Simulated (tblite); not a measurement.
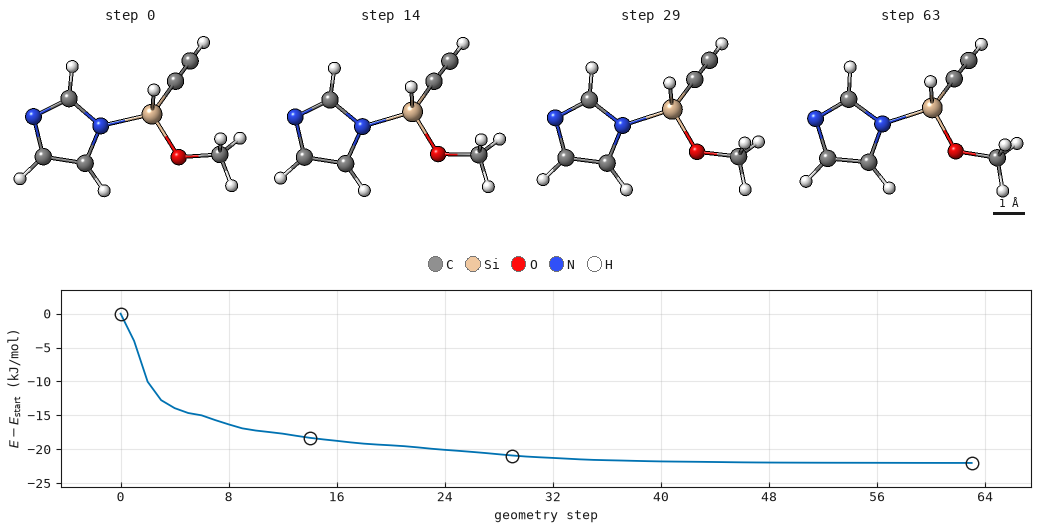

Frames of a relaxation of C₆H₈N₂OSi, marked on the history of the run. The picture is a ball-and-stick view, seen at a tilt.

The calculation used tblite, GFN2-xTB geometry optimisation, gas phase. 

Describe the path.

Answer. Over 63 geometry steps the energy falls by 22.0 kJ/mol. The atom that moves furthest after the best rigid fit is an H atom (0.38 Å). By element the largest moves are H 0.38 Å, O 0.25 Å, Si 0.25 Å, C 0.16 Å, N 0.14 Å. Near-neighbour distances that change, for instance: O–Si 1.661 → 1.616 Å, C–N 1.325 → 1.296 Å, H–Si 1.492 → 1.462 Å, C–Si 1.883 → 1.856 Å. Among the angles between lasting bonds that change: Si–O–C 119.5° → 128.2°, O–Si–N 110.2° → 102.1°, O–Si–H 106.6° → 113.5°. From step 0 to 14: H atoms move most (0.13 Å), energy −18.3 kJ/mol. From step 14 to 29: H atoms move most (0.16 Å), energy −2.61 kJ/mol. From step 29 to 63: an H atom moves most (0.14 Å), energy −1.10 kJ/mol.

Run time: the GFN2-xTB geometry optimisation behind this (18 atoms in its input) took 1.4 s on one thread of Intel Xeon at 2.7 GHz, with a peak memory of 0.18 GiB. The host was shared with other jobs.
